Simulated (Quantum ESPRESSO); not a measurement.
# Infrared lines of ScAlN₂

ScAlN₂, trigonal, space group R3̄m (No. 166), a = 3.032 Å and c = 14.681 Å. The modes were computed with PBEsol in Quantum ESPRESSO (a plane-wave cutoff of 612 eV and 9 × 9 × 9 k-points), at the computed lattice constants. Each line is drawn with a width of 8 cm⁻¹, chosen for the plot; the lines are those of transverse modes, and the longitudinal ones of polar modes lie higher.

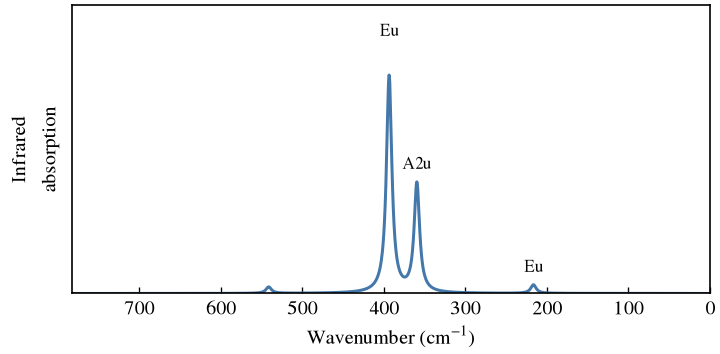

The primitive cell has four atoms, so there are 9 optical modes at the zone centre; they fall on six frequencies. The strongest infrared line is the Eu one at 393.5 cm⁻¹.

| frequency (cm⁻¹) | modes | symmetry | infrared (strongest = 100) |
| --- | --- | --- | --- |
| 216.5 | 2 | Eu | 3.9 |
| 359.5 | 1 | A2u | 50 |
| 393.5 | 2 | Eu | 100 |
| 461.1 | 2 | Eg | 0 |
| 541.2 | 1 | A2u | 3.0 |
| 680.7 | 1 | A1g | 0 |

The structure was drawn up for calculations; no measured crystal of this kind stands behind it.

Wall times in the study that this comes from, which may hold more runs than are used here (PBEsol, ScAlN2, 4 atoms, k-mesh 9×9×9, cutoff 45 Ry), on shared hosts:

| program | run | hardware | wall time |
| --- | --- | --- | --- |
| Quantum ESPRESSO's pw.x | SCF | 4 MPI ranks of Arm Neoverse V2 | 28 s |
| Quantum ESPRESSO's ph.x | phonons by linear response | 4 MPI ranks of Arm Neoverse V2 | 13 min |
| Quantum ESPRESSO's dynmat.x | zone-centre modes, IR and Raman | 1 thread of Arm Neoverse V2 | 0.47 s |

Each time is that of one step. Some steps read the files of earlier runs, which need not all be listed here.

[This study's Quantum ESPRESSO runs used version 7.5.]
